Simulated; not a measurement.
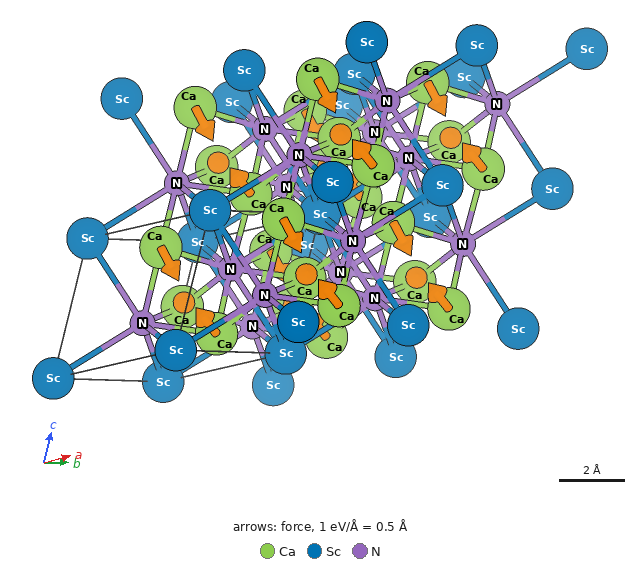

Starting geometry of solid Ca3ScN2 (a generated structure, set up in R32) (coarse preliminary run) with the computed forces as orange arrows. Style: ball-and-stick. Shown: the cell of the calculation, repeated 2 × 2 × 2 with one cell outlined, from a free direction.

Theory: DFT PBE, scalar-relativistic, plane waves, PAW.

The input:
```yaml
crystal:
  lattice:
    - [2.74233753, 1.58328931, 3.29527162]
    - [-2.74233753, 1.58328931, 3.29527162]
    - [0.0, -3.16657862, 3.29527162]
  atoms:
    - { symbol: Ca, position: [0.161273, 0.838727, 0.5] }
    - { symbol: Ca, position: [0.5, 0.161273, 0.838727] }
    - { symbol: Ca, position: [0.838727, 0.5, 0.161273] }
    - { symbol: Sc, position: [0.0, 0.0, 0.0] }
    - { symbol: "N", position: [0.334977, 0.334977, 0.334977] }
    - { symbol: "N", position: [0.665023, 0.665023, 0.665023] }
basis:
  ecutwfc: 420
kpoints:
  mp_grid: { grid: [6, 6, 6] }
hamiltonian:
  xc: pbe
scf:
  occupations: { method: gaussian, width: 0.1 }
  lower_state_search: "off"
output:
  forces: true
  stress: true
  eigenvalues: true
relax:
  adjacent_minimum: "off"
  f_tol: 0.04
  max_steps: 70
  cell: { stress_tol: 0.4 }
```

Command:
```bash
dft run input.yaml --threads 1 --pin off --max-ram 2560MiB --backend cpu --events-out ev --progress --plain --runs-dir out
```

### What follows when this structure is relaxed?

It isn't relaxed: the largest force vector, on Ca atoms, is 2.63 eV/Å. The atoms end up moving mostly along the starting forces (cosine between the two patterns 1.00). The largest moves relative to the cell, 1.71 Å, are those of Ca1, Ca2 and Ca3. Ca3 goes along [−1 0 1]. Largest moves by element: Ca 1.71 Å, N 0.29 Å. Sc stays in place. The volume changes by +142.7 %, with a = b = c 4.570 → 6.359 Å (+39.1 %), α 73.7° → 108.0°, β 73.7° → 108.0°, γ 73.7° → 108.0°. Near-neighbour distances that change, for instance: Ca1–Ca2 3.141 → 7.777 Å, Sc4–N5 3.167 → 5.946 Å, Ca1–Sc4 2.450 → 4.632 Å, Ca1–N5 2.461 → 4.571 Å. Near contacts open: Ca1–N5 (2.46 → 4.57 Å), Ca1–N6 (2.46 → 4.57 Å), Ca2–N5 (2.46 → 4.57 Å), Ca2–N6 (2.46 → 4.57 Å). Bond angles that change, for instance: N5–Ca2–N6 82.6° → 77.3°, Ca1–N6–Ca2 81.2° → 85.1°. The space group stays R32 (No. 155). After 26 accepted moves (31 points after the start) the energy has fallen by 7.917 eV per cell of the calculation. Largest force component: 2.6 eV/Å at the start, 0.008 eV/Å at the end. Pressure: 17.92 GPa at the start and 0.12 GPa at the end. The line search rejected the trial step at point 18 of the run, counted from 0. At 4 points the geometry stayed and the basis and grid were re-selected for the new cell (energy shift of 0.651 eV per cell of the calculation at most each time). Cost: 14 min on 1 thread of Intel(R) Xeon(R) Processor @ 2.50GHz (Skylake/Cascade Lake), with other jobs on the host, peak memory 0.53 GiB.
